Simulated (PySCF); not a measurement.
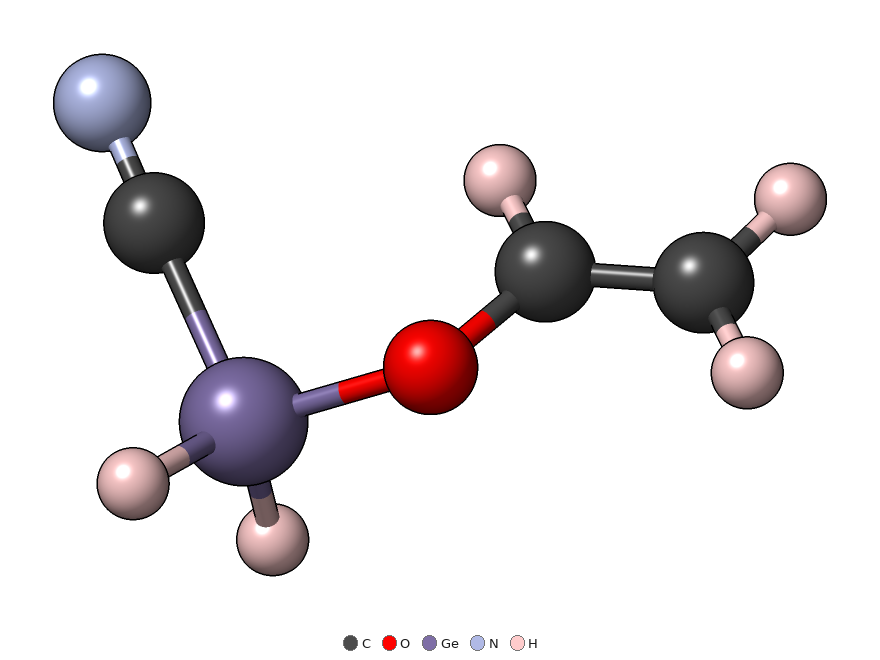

Source: calculation with PySCF.

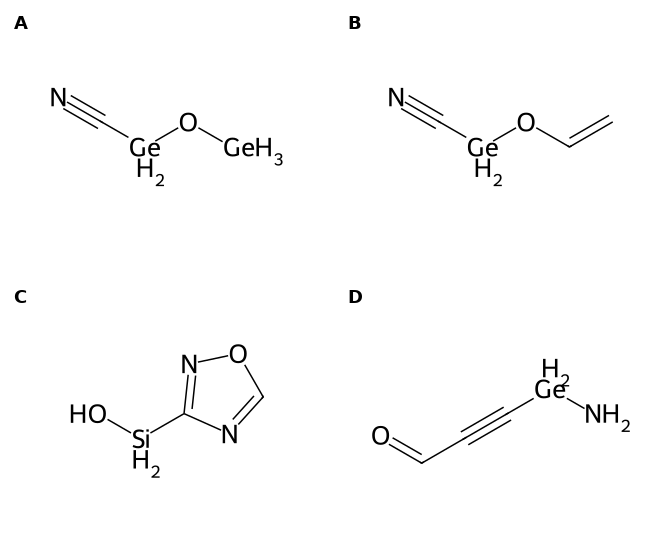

> The first picture shows one of the molecules drawn in the second. Which?

B, `C=C[O][GeH2][C]#N`.

Time and hardware: 4 timed runs behind this (inputs of 10 to 11 atoms) took 43 to 78 s of wall time each, on one thread of various AMD EPYC and Intel Xeon processors. The hosts were shared with other jobs, which can slow a run.
